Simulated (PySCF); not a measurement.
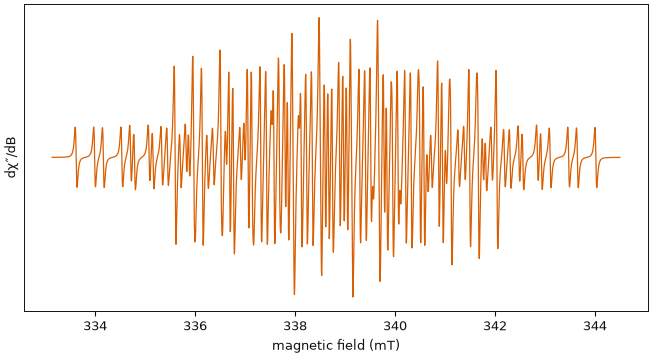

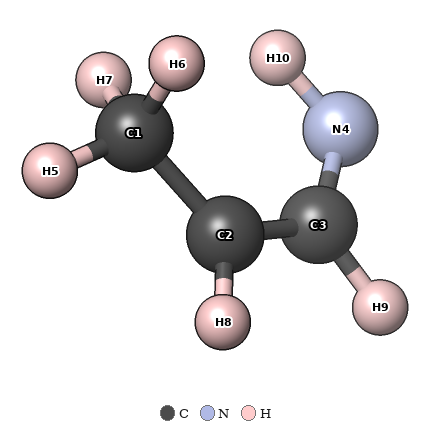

First-order isotropic EPR spectrum (fast tumbling, first derivative) of C₃H₆N, SMILES [H]/N=C\[CH]C, doublet at 9.50 GHz, Lorentzian lines of 0.06 mT full width at half height, from computed g and hyperfine couplings (CAM-B3LYP/pcH-1 (IGLO-III on C and IGLO-III on N), PySCF, at a PBE0-D3(BJ)/def2-SVP geometry (no frequency check), gas phase); values of one conformer, averaged over methyl-type rotors alone; other conformers aren't averaged in; no vibrational averaging; dilute isotopes left out. The SMILES is one Lewis form and needn't show where the spin sits.

Q: Which couplings does the calculation give? The spectrum shows the sizes of those above the line width, not their signs.

A:
| nuclei | isotope | a (mT) | a (MHz) |
| --- | --- | --- | --- |
| H5, H6, H7 | ¹H | 1.98 | 55.4 |
| H8 | ¹H | −1.83 | −51.2 |
| H10 | ¹H | −1.17 | −32.8 |
| N4 | ¹⁴N | 0.54 | 15.2 |
| H9 | ¹H | 0.37 | 10.3 |

Q: What is the g value, and how wide is the spectrum?

A: g_iso = 2.0033, which centres the spectrum at 338.8 mT; it spans 10.4 mT.

Run time: the PySCF run behind this (10 atoms in its input) took 19 s on one thread (processor not recorded).
